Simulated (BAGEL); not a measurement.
**B3LYP/6-31G(d) (density fitting with qzvpp-jkfit, spherical functions) run of C2H4NSi− (SMILES N#CC[SiH2-])**

What is the energy change on altering one bond length of C2H4NSi− at B3LYP/6-31G* (density fitting with qzvpp-jkfit, spherical functions)? 

The results are computed with BAGEL 1.2.2.

6 further runs of the same task are left out: 2 that didn't finish, 4 set aside as unsound or not needed.

### 1 Starting point

C2H4NSi− has 8 atoms, charge -1, and is taken as a singlet. As SMILES, `N#CC[SiH2-]`. Geometry: relaxed at GFN2-xTB. This is one conformer, not always the lowest.

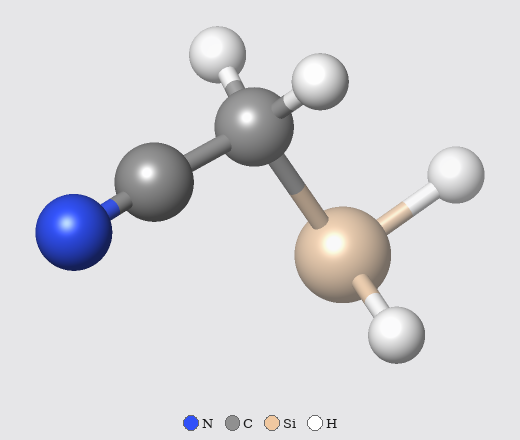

The structure, seen from a chosen angle (nitrogen blue, carbon grey, silicon light orange, hydrogen white).

### 2 A single-point energy at B3LYP/6-31G(d) (density fitting with qzvpp-jkfit, spherical functions)

input.json

```json
{ "bagel": [

{
  "title": "molecule",
  "basis": "6-31gs.json",
  "df_basis": "qzvpp-jkfit",
  "angstrom": true,
  "geometry": [
    { "atom": "N", "xyz": [    1.074570,    0.084650,    2.358550 ] },
    { "atom": "C", "xyz": [    0.692590,    0.336440,    1.297840 ] },
    { "atom": "C", "xyz": [    0.204010,    0.579900,    0.008390 ] },
    { "atom": "Si", "xyz": [   -1.177800,   -0.735930,   -0.478240 ] },
    { "atom": "H", "xyz": [    1.035420,    0.546420,   -0.705230 ] },
    { "atom": "H", "xyz": [   -0.261840,    1.567640,   -0.038230 ] },
    { "atom": "H", "xyz": [   -1.218640,   -0.411890,   -1.937980 ] },
    { "atom": "H", "xyz": [   -0.348310,   -1.967210,   -0.505100 ] }
  ]
},
{
  "title": "ks",
  "xc_func": "b3lyp",
  "charge": -1
},
{
  "title": "print",
  "file": "orbitals.molden",
  "orbitals": true
}

]}
```

The basis set 6-31G* is read from a file made from the Basis Set Exchange's data (not shown).

On the command line:

```bash
BAGEL_NUM_THREADS=1 BAGEL input.json > input.out
```

Log:

```text
* using 1 threads per process

  ===============================================================
  ===============================================================

  *** Geometry ***

  { "atom" : "N", "xyz" : [      2.030643,      0.159965,      4.457014 ] },
  { "atom" : "C", "xyz" : [      1.308805,      0.635779,      2.452562 ] },
  { "atom" : "C", "xyz" : [      0.385523,      1.095852,      0.015855 ] },
  { "atom" : "Si", "xyz" : [     -2.225719,     -1.390706,     -0.903743 ] },
  { "atom" : "H", "xyz" : [      1.956660,      1.032584,     -1.332692 ] },
  { "atom" : "H", "xyz" : [     -0.494806,      2.962410,     -0.072244 ] },
  { "atom" : "H", "xyz" : [     -2.302896,     -0.778359,     -3.662251 ] },
  { "atom" : "H", "xyz" : [     -0.658211,     -3.717488,     -0.954501 ] },

  Number of auxiliary basis functions:      427

  Since a DF basis is specified, we compute 2- and 3-index integrals:
    o Being stored without compression. Storage requirement is 0.016 GB

  Number of basis functions:       68
  Number of electrons      :       37

    * METHOD: MOLECULE                             0.17

  *** Kohn-Sham DFT ***

    * Removing 14303 points whose weight is below 1.00e-10
    * Grid points: 104945

  === Nuclear Repulsion ===
   128.2816932792

       - DIIS with orbital gradients will be used.

  === KS iteration (b3lyp / 6-31gs.json) ===
      0       -394.28367403          0.16152771           0.27
      1       -396.66045004          0.13316451           0.25
      2       -385.96442635          0.19179968           0.25
      3       -410.57719387          0.11843311           0.25
      4       -409.99384701          0.12474408           0.25
      5       -422.61731817          0.02484318           0.25
      6       -421.49906011          0.04189245           0.25
      7       -422.61102696          0.02707444           0.25
      8       -422.83087012          0.00471397           0.25
      9       -422.83927815          0.00320596           0.25
     10       -422.84279072          0.00072098           0.24
     11       -422.84294263          0.00022214           0.24
     12       -422.84295755          0.00007831           0.25
     13       -422.84295941          0.00001966           0.25
     14       -422.84295950          0.00001400           0.25
     15       -422.84295956          0.00000276           0.25
     16       -422.84295956          0.00000109           0.25
     17       -422.84295956          0.00000023           0.25
     18       -422.84295956          0.00000005           0.25
     19       -422.84295956          0.00000003           0.25
     20       -422.84295956          0.00000001           0.25
     21       -422.84295956          0.00000000           0.25
    * SCF iteration converged.

    * Permanent dipole moment:
           (   -1.203072,    -1.128646,     0.371009) a.u.

    * METHOD: KS                                   5.96

    * METHOD: PRINT                                0.01

  ===============================================================
```

Wall time 6.3 s (1 thread of Arm Neoverse V1, shared host); peak memory 0.35 GiB.

### 3 The distorted shape, same level

dft.json

```json
{ "bagel" : [

{
  "title" : "molecule",
  "basis" : "6-31gs.json",
  "df_basis" : "qzvpp-jkfit",
  "angstrom" : "true",
  "geometry" : [
    { "atom" : "N", "xyz" : [       1.765440,       0.742532,       2.601853 ] },
    { "atom" : "C", "xyz" : [       1.383460,       0.994322,       1.541143 ] },
    { "atom" : "C", "xyz" : [       0.894880,       1.237782,       0.251693 ] },
    { "atom" : "Si", "xyz" : [      -1.177800,      -0.735930,      -0.478240 ] },
    { "atom" : "H", "xyz" : [       1.726290,       1.204302,      -0.461927 ] },
    { "atom" : "H", "xyz" : [       0.429030,       2.225522,       0.205073 ] },
    { "atom" : "H", "xyz" : [      -1.218640,      -0.411890,      -1.937980 ] },
    { "atom" : "H", "xyz" : [      -0.348310,      -1.967210,      -0.505100 ] }
  ]
},

{
  "title" : "ks",
  "xc_func" : "b3lyp",
  "charge" : -1
},

{
  "title" : "print",
  "file" : "orbitals.molden",
  "orbitals" : "true"
}

]}
```

The basis set 6-31G* is read from a file made from the Basis Set Exchange's data (not shown).

On the command line:

```bash
BAGEL_NUM_THREADS=1 BAGEL dft.json > dft.out
```

Log:

```text
* using 1 threads per process

  ===============================================================
  ===============================================================

  *** Geometry ***

  { "atom" : "N", "xyz" : [      3.336198,      1.403182,      4.916790 ] },
  { "atom" : "C", "xyz" : [      2.614361,      1.878996,      2.912338 ] },
  { "atom" : "C", "xyz" : [      1.691078,      2.339069,      0.475631 ] },
  { "atom" : "Si", "xyz" : [     -2.225719,     -1.390706,     -0.903743 ] },
  { "atom" : "H", "xyz" : [      3.262215,      2.275801,     -0.872916 ] },
  { "atom" : "H", "xyz" : [      0.810749,      4.205627,      0.387532 ] },
  { "atom" : "H", "xyz" : [     -2.302896,     -0.778359,     -3.662251 ] },
  { "atom" : "H", "xyz" : [     -0.658211,     -3.717488,     -0.954501 ] },

  Number of auxiliary basis functions:      427

  Since a DF basis is specified, we compute 2- and 3-index integrals:
    o Being stored without compression. Storage requirement is 0.016 GB

  Number of basis functions:       68
  Number of electrons      :       37

    * METHOD: MOLECULE                             0.17

  *** Kohn-Sham DFT ***

    * Removing 12840 points whose weight is below 1.00e-10
    * Grid points: 106408

  === Nuclear Repulsion ===
   111.4880520617

       - DIIS with orbital gradients will be used.

  === KS iteration (b3lyp / 6-31gs.json) ===
      0       -391.55396745          0.15327122           0.27
      1       -359.92970567          0.13093161           0.26
      2       -255.86335144          0.18714624           0.25
      3       -409.29006149          0.08322079           0.25
      4       -419.75346883          0.06833609           0.26
      5       -422.46627316          0.03030584           0.25
      6       -422.42062183          0.03434377           0.26
      7       -422.65950433          0.01516400           0.26
      8       -422.77166865          0.00606235           0.26
      9       -422.79708908          0.00173960           0.25
     10       -422.79784386          0.00070669           0.26
     11       -422.79818427          0.00008542           0.26
     12       -422.79818717          0.00004148           0.26
     13       -422.79818784          0.00000532           0.26
     14       -422.79818785          0.00000153           0.26
     15       -422.79818785          0.00000047           0.25
     16       -422.79818785          0.00000028           0.26
     17       -422.79818785          0.00000005           0.26
     18       -422.79818785          0.00000003           0.25
     19       -422.79818785          0.00000003           0.26
     20       -422.79818785          0.00000001           0.25
    * SCF iteration converged.

    * Permanent dipole moment:
           (   -0.452300,    -0.522172,     0.794982) a.u.

    * METHOD: KS                                   5.89

    * METHOD: PRINT                                0.01

  ===============================================================
```

Run time: 6.3 s. Hardware: 1 thread of Arm Neoverse V1, shared host; peak memory 0.35 GiB.

### 4 Outcome

Level: B3LYP/6-31G* (density fitting with qzvpp-jkfit, spherical functions).

```
                                                              quantity          value
                                             first shape: total energy  -422.84296 Eh
                                              first shape: HOMO energy        0.62 eV
                                              first shape: LUMO energy        5.66 eV
    first shape: HOMO–LUMO gap (to an unbound level, set by the basis)        5.04 eV
                                         distorted shape: total energy  -422.79819 Eh
                                          distorted shape: HOMO energy       -0.45 eV
                                          distorted shape: LUMO energy        3.09 eV
distorted shape: HOMO–LUMO gap (to an unbound level, set by the basis)        3.54 eV
    energy change with the C3–Si4 bond stretched from 1.969 to 2.954 Å       1.218 eV
```

In words: With the C3–Si4 bond stretched from 1.969 to 2.954 Å the energy rises by 1.22 eV (118 kJ/mol). The first shape isn't relaxed at this level, so the change isn't measured from a minimum. The HOMO (first shape) lies at positive energy, 0.62 eV; only total energies tell whether the electron is bound.
